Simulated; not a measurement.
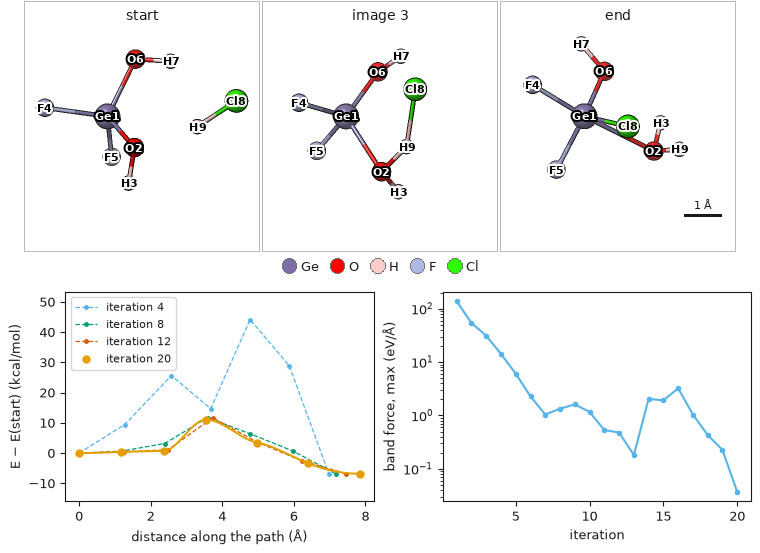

NEB run on GeH$_{3}$O$_{2}$ClF$_{2}$. Images are numbered from 0 (start) to 6 (end). The plot follows the band through its iterations. A ball-and-stick model, seen at a tilt.

The calculation used RKS BLYP-D4/def2-SVP. Run with 5 movable images; climbing image; force threshold 0.05 eV/Å; iteration limit 60; starting path through a guess of the saddle point.

> How did the profile develop, and is the result final?

The result is final at these settings. The band converged in 20 iterations. The largest component of the band force went from 140 to 0.037 eV/Å. The climbing image converged on the top of the path. Its vibrational analysis gives one imaginary mode (335i cm⁻¹), as a transition state must have. The first iteration put the highest image at 593.9 kcal/mol. The energy climbs by 11.1 kcal/mol to image 3 and then falls by 17.9 kcal/mol, so the end point sits at −6.8 kcal/mol.

The run took 2.6 min on 4 threads of Arm Neoverse V1, with other jobs on the host, peak memory 0.19 GiB.
